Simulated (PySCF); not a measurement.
```xyz
3
charge 0, multiplicity 1
Si   -1.6736    1.4598    0.7653
H    -0.6491    2.5895    0.7279
H    -0.9225    0.7748    1.9028
```

Describe the molecule in this file.

Formula SiH₂. This geometry has C2v symmetry. Coordination: 1 Si bent.

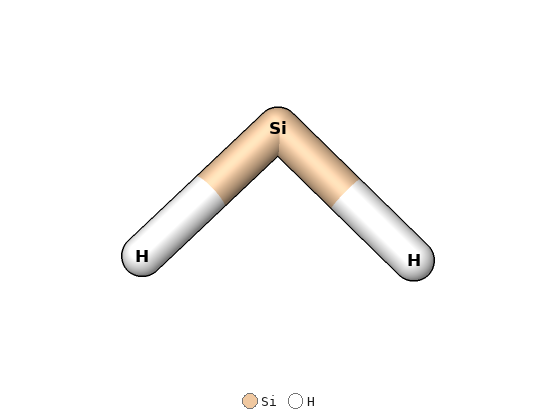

Figure made from data computed with PySCF.

Run time: the MP2/def2-QZVPP run behind this (3 atoms in its input) took 0.7 s of wall time on 4 threads of Arm Neoverse V2. The host was shared with other jobs, which can slow a run.
